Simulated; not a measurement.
## Run report: CH$_{3}$AlFS (charge +1), nudged elastic band

System: CH$_{3}$AlFS, charge +1.
Method: RKS PBE0-D4/STO-3G.

It belongs to a series of runs on one base structure; here: band between the two ends. Figures and captions count atoms from 1; the log counts them from 0 in places.

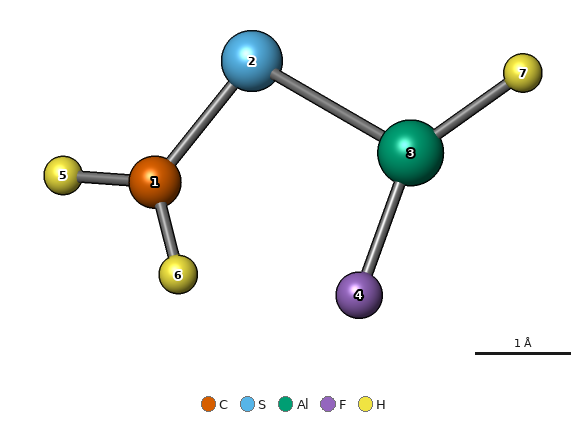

*The starting structure (ball-and-stick view, seen at a tilt; atoms are numbered from 1 in the order of the input). Sticks mark near contacts.*

Bond lengths as drawn: Al–F 1.61 Å, Al–H 1.48 Å, Al–S 2.29 Å, C–H 1.11 Å and C–S 1.64 Å.

Input:
```yaml
crystal:
  periodic: [false, false, false]
  atoms:
    - { symbol: C, position_ang: [-0.450138, 1.322582, 0.355684] }
    - { symbol: S, position_ang: [1.079478, 0.774243, 0.172643] }
    - { symbol: Al, position_ang: [0.605068, -1.39375, -0.378316] }
    - { symbol: F, position_ang: [-1.007718, -1.443495, -0.349002] }
    - { symbol: H, position_ang: [-0.652628, 2.373499, 0.634298] }
    - { symbol: H, position_ang: [-1.329604, 0.659855, 0.206697] }
    - { symbol: H, position_ang: [1.755532, -2.292932, -0.642025] }
total_charge: 1
basis:
  gaussian: { orbitals: STO-3G }
hamiltonian:
  xc: pbe0
  dispersion: d4
neb:
  order_check: false
  images: 9
  f_tol: 0.05
  max_iterations: 60
  initial_path: idpp
  final_atoms:
    - { symbol: C, position_ang: [-0.4505588, 1.32179588, 0.35548396] }
    - { symbol: S, position_ang: [1.07964556, 0.77500561, 0.17382622] }
    - { symbol: Al, position_ang: [0.60566698, -1.39236406, -0.37781073] }
    - { symbol: F, position_ang: [-1.00726837, -1.44068496, -0.34797247] }
    - { symbol: H, position_ang: [-1.32864736, 0.65742957, 0.20528088] }
    - { symbol: H, position_ang: [-0.65377152, 2.37242912, 0.63409333] }
    - { symbol: H, position_ang: [1.75492351, -2.29360917, -0.64292219] }
```

Hardware: 1 thread of Intel Xeon @ 2.50GHz (Skylake/Cascade Lake), 189 GiB of memory available, shared host.

Launch command:
```bash
dft run input.yaml --threads 1 --pin off --max-ram 2048MiB --backend cpu --events-out ev --progress --plain --runs-dir out
```

Log:
```
Engine: dft, x86_64-unknown-linux-gnu
Functional definition: PBE0
  parameter a = 0.25
  parameter kappa = 0.804
  parameter beta = 0.06672455060314922
  exchange = (1 - a)*pbe_x(kappa = kappa, mu = beta*pi^2/3) + a*exact_x
  correlation = pbe_c(beta = beta)
410 factors; integrals over basis functions are off by at most 3.0e-5 eV
mean field evaluation 1: about -20965.4687 eV, gradient 2.8e1 eV
mean field evaluation 2: about -20870.2899 eV, gradient 1.6e2 eV
mean field evaluation 4: about -20968.9044 eV, gradient 8.8e0 eV
mean field evaluation 8: about -20969.1266 eV, gradient 1.9e-1 eV
mean field -20969.12674467 eV, -770.6011944819 hartree, gradient 4.6e-5 eV, S^2 0.000000; 0 other end points of the search recorded, 0 dependent functions left out
the calculation of the forces begins
reference -20969.12675950 eV, -770.6011950272 hartree; 23, 23 occupied and 8, 8 virtual orbitals, 410 factors
414 factors; integrals over basis functions are off by at most 1.5e-5 eV
mean field evaluation 16: about -20965.4676 eV, gradient 2.8e1 eV
mean field -20969.12673980 eV, -770.6011943032 hartree, gradient 4.6e-5 eV, S^2 0.000000; 0 other end points of the search recorded, 0 dependent functions left out
[... from here on the field's lines of each further geometry are left out, up to the last ...]
NEB iter   1: max|band force component| = 1.081e0 eV/Å  barrier→ = 1.3984 eV  barrier← = 1.3984 eV  Δτ_max = 0.2000 Å  (267 SCF iters)
NEB iter   2: max|band force component| = 2.490e0 eV/Å  barrier→ = 1.6118 eV  barrier← = 1.6118 eV  Δτ_max = 0.1031 Å  (275 SCF iters)
NEB iter   3: max|band force component| = 1.413e0 eV/Å  barrier→ = 1.3069 eV  barrier← = 1.3069 eV  Δτ_max = 0.1004 Å  (234 SCF iters)
NEB iter   4: max|band force component| = 1.326e0 eV/Å  barrier→ = 1.2095 eV  barrier← = 1.2095 eV  Δτ_max = 0.0506 Å  (237 SCF iters)
NEB iter   5: max|band force component| = 7.639e-1 eV/Å  barrier→ = 1.2044 eV  barrier← = 1.2044 eV  Δτ_max = 0.0508 Å  (235 SCF iters)
NEB iter   6: max|band force component| = 4.994e-1 eV/Å  barrier→ = 1.1703 eV  barrier← = 1.1703 eV  CI = image 5  Δτ_max = 0.0504 Å  (234 SCF iters)
NEB iter   7: max|band force component| = 4.256e-1 eV/Å  barrier→ = 1.1607 eV  barrier← = 1.1607 eV  CI = image 5  Δτ_max = 0.0504 Å  (237 SCF iters)
NEB iter   8: max|band force component| = 3.412e-1 eV/Å  barrier→ = 1.1482 eV  barrier← = 1.1482 eV  CI = image 5  Δτ_max = 0.0504 Å  (235 SCF iters)
NEB iter   9: max|band force component| = 3.113e-1 eV/Å  barrier→ = 1.1375 eV  barrier← = 1.1375 eV  CI = image 5  Δτ_max = 0.0498 Å  (234 SCF iters)
NEB iter  10: max|band force component| = 5.601e-1 eV/Å  barrier→ = 1.1302 eV  barrier← = 1.1302 eV  CI = image 5  Δτ_max = 0.0250 Å  (234 SCF iters)
NEB iter  11: max|band force component| = 4.416e-1 eV/Å  barrier→ = 1.1279 eV  barrier← = 1.1279 eV  CI = image 5  Δτ_max = 0.0252 Å  (234 SCF iters)
NEB iter  12: max|band force component| = 4.339e-1 eV/Å  barrier→ = 1.1232 eV  barrier← = 1.1232 eV  CI = image 5  Δτ_max = 0.0125 Å  (235 SCF iters)
NEB iter  13: max|band force component| = 2.136e-1 eV/Å  barrier→ = 1.1219 eV  barrier← = 1.1219 eV  CI = image 5  Δτ_max = 0.0252 Å  (234 SCF iters)
NEB iter  14: max|band force component| = 1.415e-1 eV/Å  barrier→ = 1.1195 eV  barrier← = 1.1196 eV  CI = image 5  Δτ_max = 0.0502 Å  (233 SCF iters)
NEB iter  15: max|band force component| = 1.137e-1 eV/Å  barrier→ = 1.1177 eV  barrier← = 1.1177 eV  CI = image 5  Δτ_max = 0.0501 Å  (224 SCF iters)
NEB iter  16: max|band force component| = 6.608e-2 eV/Å  barrier→ = 1.1170 eV  barrier← = 1.1170 eV  CI = image 5  Δτ_max = 0.0495 Å  (233 SCF iters)
NEB iter  17: max|band force component| = 1.095e0 eV/Å  barrier→ = 1.1167 eV  barrier← = 1.1167 eV  CI = image 5  Δτ_max = 0.0250 Å  (220 SCF iters)
NEB iter  18: max|band force component| = 7.570e-1 eV/Å  barrier→ = 1.1169 eV  barrier← = 1.1169 eV  CI = image 5  Δτ_max = 0.0126 Å  (231 SCF iters)
NEB iter  19: max|band force component| = 2.081e-1 eV/Å  barrier→ = 1.1170 eV  barrier← = 1.1170 eV  CI = image 5  Δτ_max = 0.0250 Å  (240 SCF iters)
NEB iter  20: max|band force component| = 3.153e-1 eV/Å  barrier→ = 1.1165 eV  barrier← = 1.1165 eV  CI = image 5  Δτ_max = 0.0126 Å  (229 SCF iters)
NEB iter  21: max|band force component| = 3.334e-1 eV/Å  barrier→ = 1.1165 eV  barrier← = 1.1165 eV  CI = image 5  Δτ_max = 0.0063 Å  (224 SCF iters)
NEB iter  22: max|band force component| = 1.066e-1 eV/Å  barrier→ = 1.1165 eV  barrier← = 1.1165 eV  CI = image 5  Δτ_max = 0.0112 Å  (199 SCF iters)
NEB iter  23: max|band force component| = 1.461e-1 eV/Å  barrier→ = 1.1165 eV  barrier← = 1.1165 eV  CI = image 5  Δτ_max = 0.0051 Å  (196 SCF iters)
the calculation of the forces begins
reference -20969.10683527 eV, -770.6004628249 hartree; 23, 23 occupied and 8, 8 virtual orbitals, 413 factors
411 factors; integrals over basis functions are off by at most 2.0e-5 eV
mean field evaluation 1728: about -20968.0164 eV, gradient 1.7e-4 eV
mean field -20968.01644890 eV, -770.5603918651 hartree, gradient 5.6e-5 eV, S^2 0.000000; 1 other end points of the search recorded, 0 dependent functions left out
the calculation of the forces begins
reference -20968.01646471 eV, -770.5603924459 hartree; 23, 23 occupied and 8, 8 virtual orbitals, 411 factors
NEB iter  24: max|band force component| = 2.367e-2 eV/Å  barrier→ = 1.1165 eV  barrier← = 1.1165 eV  CI = image 5  Δτ_max = 0.0000 Å  (390 SCF iters)
```

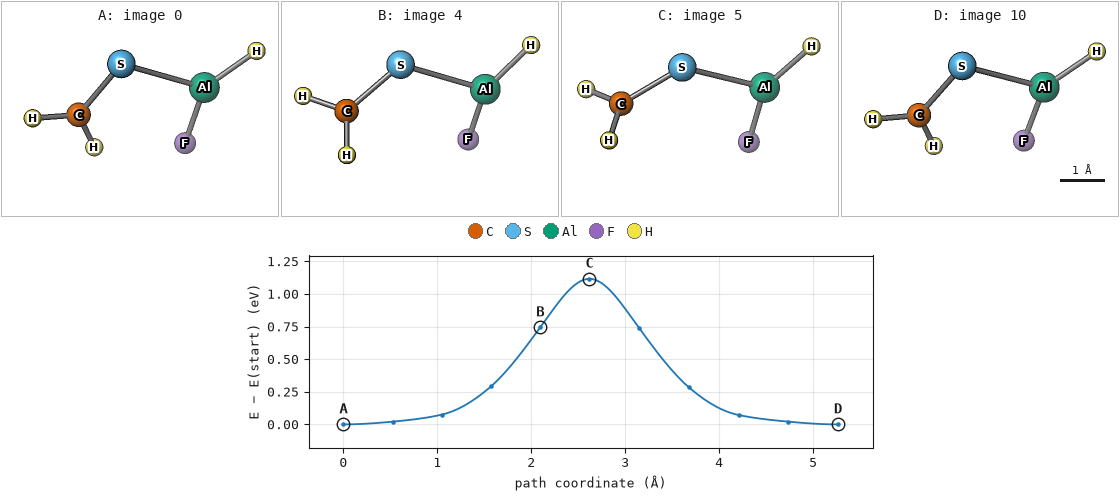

*Images of the last band (counted from 0; ball-and-stick, seen at a tilt) above the energy along the path; the line is a cubic interpolation that uses the forces.*

The highest image is number 5, 1.116 eV above the start and 1.116 eV above the end (the climbing image); start and end have the same energy. The path is 5.26 Å long. The band converged in 24 iterations.

```
Total energy: -20968.11763333 eV, -770.5641103245 hartree
Atom 0 at    -0.656857     1.091238     1.027381 Å, force     0.001903    -0.001698    -0.001051 eV/Å
Atom 1 at     0.689810     0.268985     0.576816 Å, force    -0.000516     0.000354    -0.000234 eV/Å
Atom 2 at     0.767200    -1.204159    -1.117662 Å, force    -0.000690     0.001416     0.001391 eV/Å
Atom 3 at    -0.724400    -1.235439    -1.721073 Å, force     0.000133    -0.000172    -0.000117 eV/Å
Atom 4 at    -0.881748     2.112660     0.651632 Å, force    -0.000058    -0.000355     0.000087 eV/Å
Atom 5 at    -1.330740     0.729365     1.833586 Å, force    -0.000528     0.000399     0.000012 eV/Å
Atom 6 at     2.136725    -1.762649    -1.250701 Å, force    -0.000245     0.000055    -0.000089 eV/Å
Dipole moment:     0.020176     0.075617     0.096150 e Å
this run last wrote the band of iteration 24 to [file]
```

The last band as extended XYZ (Å, eV, eV/Å):
```
7
Properties=species:S:1:pos:R:3:forces:R:3 image=0 energy=-20969.23407
C    -0.4501    1.3226    0.3557   -0.0019   0.0008   0.0006
S     1.0795    0.7742    0.1726   -0.0144   0.0003   0.0005
Al    0.6051   -1.3938   -0.3783   -0.0008   0.0100   0.0026
F    -1.0077   -1.4435   -0.3490   -0.0031   0.0020   0.0007
H    -0.6526    2.3735    0.6343    0.0093  -0.0038  -0.0014
H    -1.3296    0.6599    0.2067    0.0039  -0.0034  -0.0012
H     1.7555   -2.2929   -0.6420    0.0070  -0.0059  -0.0018
7
Properties=species:S:1:pos:R:3:forces:R:3 image=1 energy=-20969.21293
C    -0.4678    1.3182    0.4971   -0.0013   0.0028  -0.0155
S     1.0012    0.7952    0.0088    0.0139  -0.0016   0.0172
Al    0.6077   -1.3921   -0.5379    0.0042   0.0101   0.0063
F    -0.9869   -1.5271   -0.7218   -0.0077   0.0140   0.0387
H    -0.5998    2.3641    0.8328   -0.0061  -0.0111   0.0119
H    -1.3771    0.6847    0.5167    0.0006  -0.0122  -0.0387
H     1.8227   -2.2429   -0.5958   -0.0037  -0.0019  -0.0198
7
Properties=species:S:1:pos:R:3:forces:R:3 image=2 energy=-20969.15888
C    -0.4940    1.3060    0.6539    0.0129  -0.0044  -0.0222
S     0.8870    0.8016   -0.0577    0.0191   0.0473  -0.0476
Al    0.6124   -1.3898   -0.6739   -0.0011   0.0301  -0.0005
F    -0.9190   -1.5868   -1.1274   -0.0284   0.0040   0.0714
H    -0.5879    2.3699    0.9432    0.0121  -0.0250   0.0922
H    -1.3711    0.6740    0.8941    0.0071  -0.0565  -0.1226
H     1.8726   -2.1750   -0.6321   -0.0216   0.0045   0.0293
7
Properties=species:S:1:pos:R:3:forces:R:3 image=3 energy=-20968.94256
C    -0.5519    1.2671    0.8112    0.0316   0.0131  -0.0459
S     0.8092    0.6926    0.1131    0.0505   0.2184  -0.2524
Al    0.6454   -1.4099   -0.7774   -0.0181   0.0449   0.0557
F    -0.8258   -1.5183   -1.4214   -0.0436  -0.0725   0.1079
H    -0.6582    2.3660    0.8783    0.0629   0.0428   0.3543
H    -1.3823    0.6928    1.2679   -0.0224  -0.2036  -0.3238
H     1.9636   -2.0902   -0.8718   -0.0609  -0.0430   0.1043
7
Properties=species:S:1:pos:R:3:forces:R:3 image=4 energy=-20968.49039
C    -0.6093    1.1843    0.9365    0.0180   0.0283  -0.0226
S     0.7622    0.5110    0.3466    0.1288   0.4370  -0.4099
Al    0.6936   -1.3689   -0.9215   -0.0709  -0.1410   0.2155
F    -0.7653   -1.3689   -1.6027   -0.0133  -0.0828   0.0652
H    -0.7595    2.2667    0.7584    0.1266   0.1756   0.4854
H    -1.3782    0.7114    1.5811   -0.1334  -0.3528  -0.3926
H     2.0564   -1.9355   -1.0983   -0.0558  -0.0642   0.0589
7
Properties=species:S:1:pos:R:3:forces:R:3 image=5 energy=-20968.11762
C    -0.6569    1.0912    1.0274    0.0019  -0.0017  -0.0011
S     0.6898    0.2690    0.5768   -0.0005   0.0004  -0.0002
Al    0.7672   -1.2042   -1.1177   -0.0007   0.0014   0.0014
F    -0.7244   -1.2354   -1.7211    0.0001  -0.0002  -0.0001
H    -0.8817    2.1127    0.6516   -0.0001  -0.0004   0.0001
H    -1.3307    0.7294    1.8336   -0.0005   0.0004   0.0000
H     2.1367   -1.7626   -1.2507   -0.0002   0.0001  -0.0001
7
Properties=species:S:1:pos:R:3:forces:R:3 image=6 energy=-20968.49571
C    -0.6910    0.9789    1.1022    0.0120  -0.0424   0.0227
S     0.5951    0.0169    0.7813   -0.1621  -0.4656   0.3597
Al    0.8358   -0.9772   -1.2443    0.0466   0.2414  -0.1079
F    -0.6573   -1.1138   -1.8314    0.0395   0.0727  -0.0666
H    -1.0188    1.8845    0.5521   -0.1111  -0.2880  -0.4446
H    -1.2603    0.7693    2.0283    0.1845   0.4025   0.3017
H     2.1963   -1.5586   -1.3880   -0.0094   0.0794  -0.0649
7
Properties=species:S:1:pos:R:3:forces:R:3 image=7 energy=-20968.94956
C    -0.7218    0.8313    1.1630    0.0289  -0.0743   0.0185
S     0.5029   -0.2238    0.9225   -0.1114  -0.2593   0.1677
Al    0.8651   -0.8184   -1.2574   -0.0242   0.0490   0.0292
F    -0.5836   -0.9235   -1.9516    0.0261   0.1233  -0.0500
H    -1.1296    1.5796    0.4548   -0.0397  -0.2748  -0.2523
H    -1.1898    0.8370    2.1651    0.1291   0.3153   0.1224
H     2.2568   -1.2823   -1.4965   -0.0087   0.1207  -0.0355
7
Properties=species:S:1:pos:R:3:forces:R:3 image=8 energy=-20969.16195
C    -0.7383    0.6586    1.1788    0.0070  -0.0387  -0.0145
S     0.4691   -0.4300    1.0195   -0.0094  -0.0413   0.0315
Al    0.8685   -0.7118   -1.2220   -0.0167  -0.0007   0.0490
F    -0.5452   -0.6254   -1.9863   -0.0029   0.0717   0.0049
H    -1.2140    1.2242    0.3543   -0.0093  -0.0948  -0.0673
H    -1.1335    0.8773    2.1889    0.0456   0.0751  -0.0013
H     2.2934   -0.9928   -1.5333   -0.0143   0.0287  -0.0023
7
Properties=species:S:1:pos:R:3:forces:R:3 image=9 energy=-20969.21282
C    -0.7791    0.5031    1.1583    0.0017  -0.0076  -0.0078
S     0.5830   -0.3953    1.0684    0.0118   0.0141   0.0087
Al    0.9192   -0.5820   -1.1875    0.0034   0.0026   0.0069
F    -0.4888   -0.2191   -1.8809    0.0005   0.0370   0.0200
H    -1.3337    0.8785    0.2752   -0.0070  -0.0380  -0.0178
H    -1.2021    0.7714    2.1446    0.0000   0.0093  -0.0045
H     2.3015   -0.9566   -1.5782   -0.0104  -0.0174  -0.0056
7
Properties=species:S:1:pos:R:3:forces:R:3 image=10 energy=-20969.23409
C    -0.4517    1.3214    0.3554   -0.0016  -0.0008   0.0000
S     1.0790    0.7758    0.1744   -0.0033   0.0018   0.0005
Al    0.6069   -1.3919   -0.3776    0.0045  -0.0046  -0.0017
F    -1.0060   -1.4414   -0.3485   -0.0023   0.0011   0.0003
H    -1.3292    0.6564    0.2047    0.0019  -0.0013  -0.0003
H    -0.6558    2.3719    0.6340    0.0031   0.0001  -0.0002
H     1.7569   -2.2923   -0.6423   -0.0023   0.0036   0.0012
```

Key numbers:

| quantity | value |
| --- | --- |
| outcome | converged |
| highest image above the start | 1.117 eV |
| highest image above the end | 1.117 eV |
| wall time | 9.7 min |
| peak memory | 0.11 GiB |

Whether the highest image is a saddle point, and of what order, was not checked.
